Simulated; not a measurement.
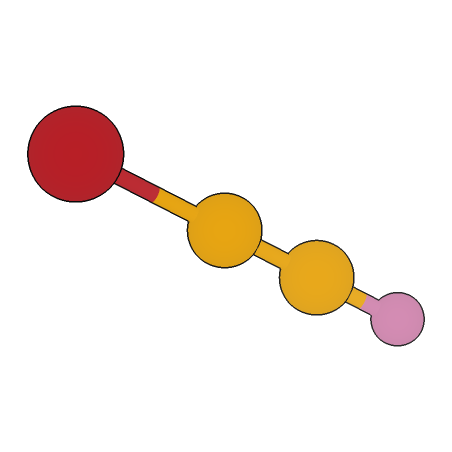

Rendered structure (ball-and-stick style). Every bond is drawn as one stick, whatever its order. Colours: carbon orange, aluminium red, hydrogen pink.

Description:

Formula C₂HAl. The point group is C∞v. All atoms lie on one line. Coordination: 2 C linear.

More results for the same structure follow; atom numbers are the same in all pictures, views and colours differ. Computed geometry: PBE0-D4/def2-TZVP optimisation. No frequency run is at hand to confirm it as a minimum.

Charges

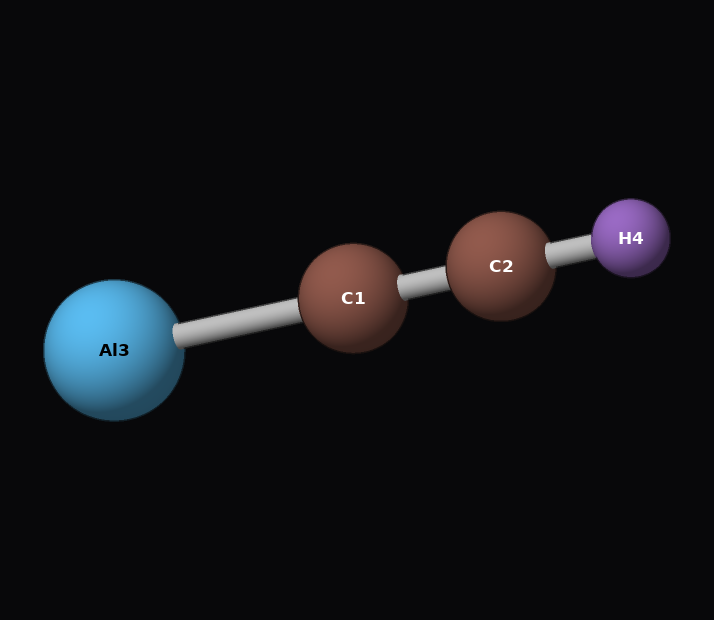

The questions are on Mulliken charges. No frequency run is at hand to confirm it as a minimum. Method: RKS PBE0-D4/def2-TZVP.

Which atom carries the highest charge (most positive or least negative)?

Answer. Al3 (0.23 e).

And the lowest?

Answer. C1 (−0.28 e).

Give the Mulliken charges atom by atom.

```tsv
atom	value (e)
C1	−0.28
C2	−0.13
Al3	0.23
H4	0.18
```

Dipole moment

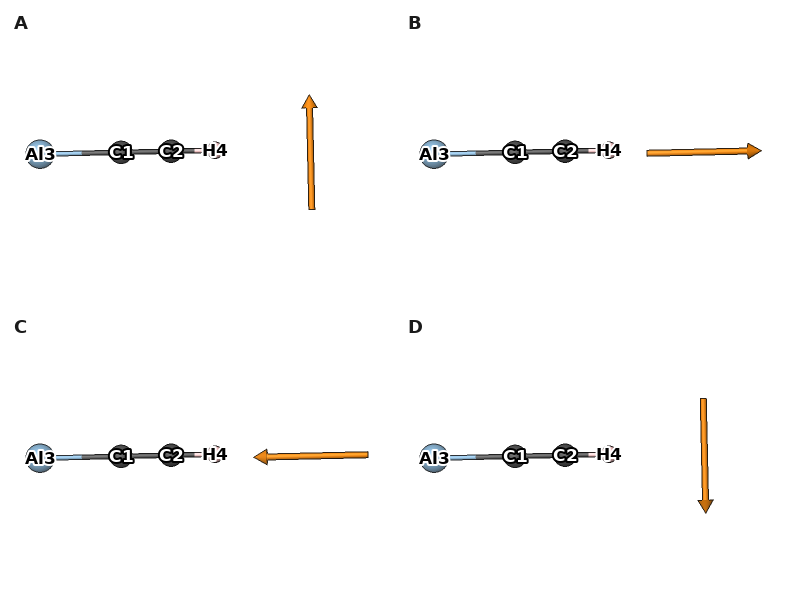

The same molecule four times, each with an arrow. No frequency run is at hand to confirm it as a minimum. Method: RKS PBE0-D4/def2-TZVP.

Which arrow points along the dipole moment, from the negative to the positive end?

Answer. B. The dipole moment is 0.79 D; it points from the side of Al3 to the side of H4 (the outermost atoms at the two ends).

Electronic properties

No frequency run is at hand to confirm it as a minimum. Properties computed with RKS PBE0-D4/def2-TZVPP.

Predict the main results.

- HOMO energy (Kohn–Sham orbital): −6.37 eV
- LUMO energy (Kohn–Sham orbital): −1.85 eV
- HOMO–LUMO gap: 4.53 eV

Mulliken values depend strongly on the basis set and can even reverse the polarity of a bond.

Wall times with 4 atoms in the input: PBE0-D4/def2-TZVPP, 0.75 s; PBE0-D4/def2-TZVP, 5.5 s. They ran on 2 threads of Arm Neoverse V2. Launch command: `dft run in.yaml --threads 2 --pin off --events-out ev --progress --plain --max-ram 4352MiB`. The times give a sense of scale, and aren't a controlled comparison. The hosts were shared with other jobs. The program was a development build.
